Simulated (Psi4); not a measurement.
**HF/def2-TZVPP (core potential) run of SbH3 (stibine)**

What is the vertical ionisation energy of SbH3 (stibine) at HF/def2-TZVPP (core potential)? 

The results are computed with Psi4 1.11.

### 1 The structure to begin with

The species is SbH3 (4 atoms), meant as a singlet with charge 0. SMILES: `[SbH3]`. Geometry: relaxed at PBE0-D4/def2-TZVP.

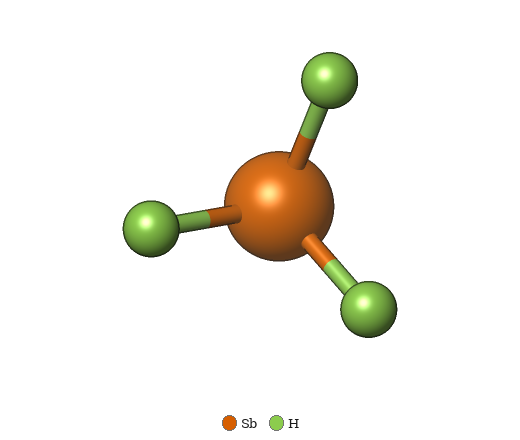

The structure, seen from a chosen angle (antimony orange, hydrogen green).

### 2 Energy and gradient at HF/def2-TZVPP (core potential)

Contents of calc.py:

```python
import psi4

psi4.set_memory('2200 MB')
psi4.set_num_threads(1)
psi4.set_output_file('h3sb.out', False)

m = psi4.geometry("""
0 1
Sb     0.456300    -0.309800    -0.464500
H      0.843900     0.072200     1.153900
H     -1.039100    -0.984400     0.008900
H     -0.261000     1.221900    -0.698300
symmetry c1
no_reorient
no_com
""")

psi4.set_options({
    'puream': True,
    'e_convergence': 1e-09,
    'd_convergence': 1e-08,
    'scf_type': 'pk',
})

result, w = psi4.gradient('hf/def2-TZVPP', return_wfn=True)
psi4.oeprop(w, 'MULLIKEN_CHARGES', 'WIBERG_LOWDIN_INDICES', 'LOWDIN_CHARGES')
print('gradient / Eh bohr^-1')
print(result.np.round(6))
print(f'energy = {w.energy():.10f} Eh')
```

On the command line:

```
$ python calc.py
```

h3sb.out:

```text
[...]
    !!!  WARNING: ECP capability is in beta. Please check occupations closely.  !!!
[...]
  Running in c1 symmetry.
[...]
  Nuclear repulsion =   22.034308890304267
[...]
  Multiplicity = 1
[...]
  Nalpha       = 13
  Nbeta        = 13
[...]
    Number of basis functions: 92
[...]
   @RHF iter   1:  -240.87657579126494   -1.99113e+00   5.31907e-03 DIIS/ADIIS
[...]
   @RHF iter  11:  -240.98045970606137   -2.95586e-12   2.44604e-09 DIIS
[...]
    Orbital Energies [Eh]
    ---------------------
    Doubly Occupied:
       1A     -6.519844     2A     -4.590061     3A     -4.590061
       4A     -4.585009     5A     -1.622156     6A     -1.622156
       7A     -1.616010     8A     -1.616010     9A     -1.612083
      10A     -0.749817    11A     -0.462185    12A     -0.462175
      13A     -0.360292
[...]
  @RHF Final Energy:  -240.98045970606137
   => Energetics <=
    Nuclear Repulsion Energy =             22.0343088903042670
    One-Electron Energy =                -465.2138191105785836
    Two-Electron Energy =                 202.1990505142129564
    Total Energy =                       -240.9804597060613673
[...]
 Multipole Moments:
 ------------------------------------------------------------------------------------
     Multipole            Electronic (a.u.)      Nuclear  (a.u.)        Total (a.u.)
 ------------------------------------------------------------------------------------
 L = 1.  Multiply by 2.5417464519 to convert [e a0] to [Debye]
 Dipole X            :        -18.8792723           18.9703937            0.0911214
 Dipole Y            :         12.8179752          -12.8798064           -0.0618312
 Dipole Z            :         19.2183289          -19.3111113           -0.0927824
 Magnitude           :                                                    0.1439957
[...]
  -Total Gradient:
     Atom            X                  Y                   Z
    ------   -----------------  -----------------  -----------------
       1        0.007085991764    -0.004801871922    -0.007217601080
       2       -0.001847257330     0.001586436248     0.002923046052
       3       -0.002823895292     0.001038345646     0.002331745011
       4       -0.002414839142     0.002177090028     0.001962810018
[...]
  Mulliken Charges: (a.u.)
   Center  Symbol    Alpha    Beta     Spin     Total
       1    SB    11.29320 11.29320  0.00000  0.41361
       2     H     0.56893  0.56893  0.00000 -0.13787
       3     H     0.56893  0.56893  0.00000 -0.13787
       4     H     0.56893  0.56893  0.00000 -0.13787
   Total alpha = 13.00000, Total beta = 13.00000, Total charge =  0.00000
  Lowdin Charges: (a.u.)
   Center  Symbol    Alpha    Beta     Spin     Total
       1    SB    11.28286 11.28286  0.00000  0.43428
       2     H     0.57238  0.57238  0.00000 -0.14476
[...]
```

The script printed:

```text
gradient / Eh bohr^-1
[[ 0.007086 -0.004802 -0.007218]
 [-0.001847  0.001586  0.002923]
 [-0.002824  0.001038  0.002332]
 [-0.002415  0.002177  0.001963]]
energy = -240.9804597061 Eh
```

It took 9.6 s on 1 thread of Intel Xeon Platinum 8259CL at 2.50GHz (Skylake/Cascade Lake), shared host; peak memory 0.33 GiB.

### 3 The doublet cation: the energy at UHF/def2-TZVPP (core potential)

Contents of calc.inp:

```
memory 2200 MB

molecule m {
  1 2
  Sb     0.456300    -0.309800    -0.464500
  H      0.843900     0.072200     1.153900
  H     -1.039100    -0.984400     0.008900
  H     -0.261000     1.221900    -0.698300
  symmetry c1
}

set globals {
  basis def2-TZVPP
  reference uhf
  puream true
  e_convergence 1e-09
  d_convergence 1e-08
  scf_type pk
  maxiter 100
}

energy('scf')
```

On the command line:

```
$ psi4 -n 1 calc.inp calc.out
```

calc.out:

```text
[...]
    !!!  WARNING: ECP capability is in beta. Please check occupations closely.  !!!
[...]
  Running in c1 symmetry.
[...]
  Nuclear repulsion =   22.034308890304267
[...]
  Multiplicity = 2
[...]
  Nalpha       = 13
  Nbeta        = 12
[...]
    Number of basis functions: 92
[...]
   @UHF iter   1:  -240.60222058109485   -1.69191e+00   4.13356e-03 DIIS/ADIIS
[...]
   @UHF iter  16:  -240.65041351505639   -8.12861e-12   3.21049e-09 DIIS
[...]
   @S^2 Observed:                7.574613278E-01
[...]
    Orbital Energies [Eh]
    ---------------------
    Alpha Occupied:
       1A     -6.823521     2A     -4.896539     3A     -4.889072
       4A     -4.889071     5A     -1.923791     6A     -1.923791
       7A     -1.921789     8A     -1.916353     9A     -1.916353
      10A     -1.038431    11A     -0.724039    12A     -0.724028
      13A     -0.682852
    Alpha Virtual:
      14A     -0.140597    15A     -0.140591    16A     -0.071709
      17A     -0.000292    18A      0.008960    19A      0.008961
      20A      0.047101    21A      0.060923    22A      0.060923
      23A      0.188894    24A      0.188894    25A      0.209561
[...]
  @UHF Final Energy:  -240.65041351505639
   => Energetics <=
    Nuclear Repulsion Energy =             22.0343088903042670
    One-Electron Energy =                -457.6667639013605822
    Two-Electron Energy =                 194.9820414959999368
    Total Energy =                       -240.6504135150563854
  UHF NO Occupations:
  HONO-2 :   11  A 1.9992765
  HONO-1 :   12  A 1.9979222
[...]
 Multipole Moments:
 ------------------------------------------------------------------------------------
     Multipole            Electronic (a.u.)      Nuclear  (a.u.)        Total (a.u.)
 ------------------------------------------------------------------------------------
 L = 1.  Multiply by 2.5417464519 to convert [e a0] to [Debye]
 Dipole X            :          2.7791101           -2.7196881            0.0594220
 Dipole Y            :         -1.8867881            1.8464553           -0.0403328
 Dipole Z            :         -2.8292175            2.7687143           -0.0605033
 Magnitude           :                                                    0.0939061
[...]
```

It took 4.8 s on 1 thread of Intel Xeon Platinum 8259CL at 2.50GHz (Skylake/Cascade Lake), shared host; peak memory 0.33 GiB.

### 4 Results

At HF/def2-TZVPP (core potential):

| quantity | value |
| --- | --- |
| singlet SbH3: total energy | -240.98046 Eh |
| singlet SbH3: dipole moment | 0.37 D |
| singlet SbH3: HOMO energy | -9.80 eV |
| singlet SbH3: LUMO energy | 2.53 eV |
| singlet SbH3: HOMO–LUMO gap | 12.33 eV |
| singlet SbH3: largest force on an atom | 0.576 eV/Å |
| doublet cation: total energy | -240.65041 Eh |
| doublet cation: HOMO energy (highest over α and β) | -18.58 eV |
| doublet cation: LUMO energy (lowest over α and β) | -8.24 eV |
| doublet cation: ⟨S²⟩ | 0.757 |
| vertical ionisation energy (to the doublet cation) | 8.981 eV |

The vertical ionisation energy comes to 8.98 eV (867 kJ/mol). The largest force (singlet SbH3) is 0.58 eV/Å: the shape isn't a stationary point for this species at this level. The negative HOMO energy of the first species, 9.80 eV, lies 0.82 eV above that difference. Mulliken charges (singlet SbH3) run from -0.14 on H2 to +0.41 on Sb1; they depend strongly on the basis.
